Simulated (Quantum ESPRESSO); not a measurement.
# Band gap under strain: 1T-CdCl₂ monolayer

Runs of 1T-CdCl₂ monolayer, by PBE in Quantum ESPRESSO; each point is a run of its own.

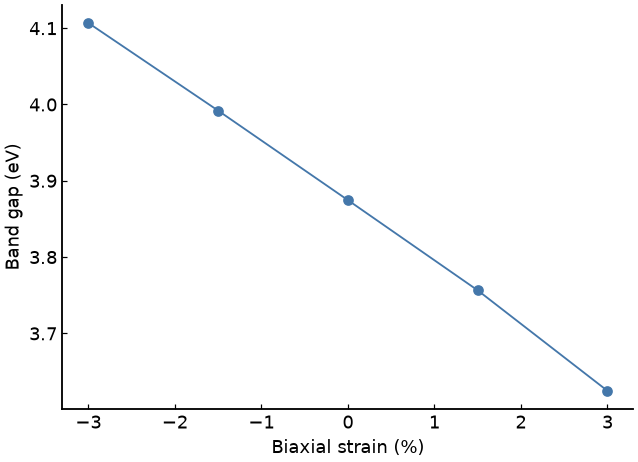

The gap is 3.87 eV in the starting cell, from which the strain counts, 4.11 eV at −3 % and 3.62 eV at +3 %. The gaps are taken between the mesh's k-points, so a finer mesh can make them a little smaller.

Values given without a source come from calculations.

Cost of the run (Quantum ESPRESSO, whole script of 5 runs, PBE, CdCl2, k-mesh 12×12×1, cutoff 40 Ry): 3.1 min of wall time on 2 MPI ranks of AMD EPYC 9R45 (Zen 5), shared host.

[This study's Quantum ESPRESSO runs used version 7.5.]
